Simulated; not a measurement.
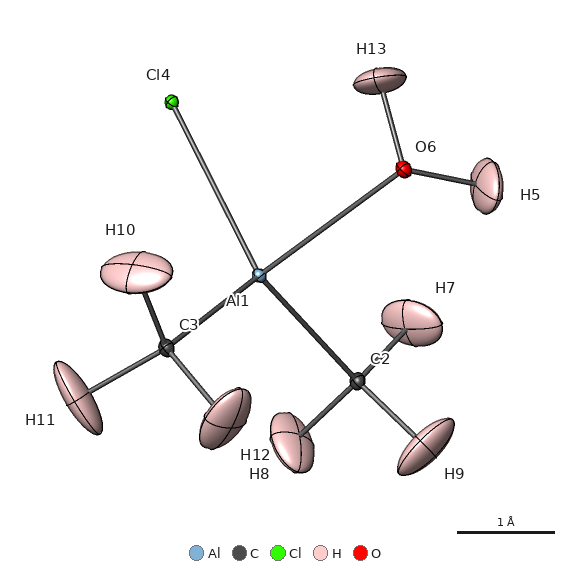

Displacement ellipsoids at the 50 % level, from the internal vibrations of the free molecule (harmonic, no overall translation or rotation; no half-axis is drawn under 0.075 Å). Vibrations computed with RKS PBE0-D4/def2-TZVP. Temperature: 0 K (zero-point motion alone).

**Which atom moves most?**

H11, with U_eq = 0.0377 Å².

**Does H11 move more along its bond or across it?**

Across it: the root-mean-square amplitude is 0.089 Å along the bond and up to 0.279 Å across, since bending and torsion are softer than stretching.

Give the displacement parameters, one line for each set of equivalent atoms.

| atom | U_eq (Å²) | rms amplitudes (Å) |
| --- | --- | --- |
| Al1 | 0.0014 | 0.036, 0.036, 0.040 |
| C2 | 0.0031 | 0.048, 0.055, 0.062 |
| C3 | 0.0030 | 0.048, 0.055, 0.062 |
| Cl4 | 0.00094 | 0.028, 0.031, 0.033 |
| H5 | 0.0333 | 0.084, 0.175, 0.250 |
| O6 | 0.0032 | 0.052, 0.055, 0.062 |
| H7 | 0.0323 | 0.087, 0.169, 0.246 |
| H8 | 0.0345 | 0.088, 0.166, 0.261 |
| H9 | 0.0334 | 0.091, 0.167, 0.253 |
| H10 | 0.0356 | 0.087, 0.169, 0.266 |
| H11 | 0.0377 | 0.088, 0.165, 0.279 |
| H12 | 0.0359 | 0.091, 0.166, 0.268 |
| H13 | 0.0327 | 0.084, 0.177, 0.245 |

Timing: the PBE0-D4/def2-TZVP vibrational analysis behind this (13 atoms in its input) took 2 min of wall time on 8 threads of Arm Neoverse V1. Command: `dft run in.yaml --threads 8 --pin off --events-out ev --progress --plain --max-ram 19148MiB`. The host was shared with other jobs. The program was a development build.
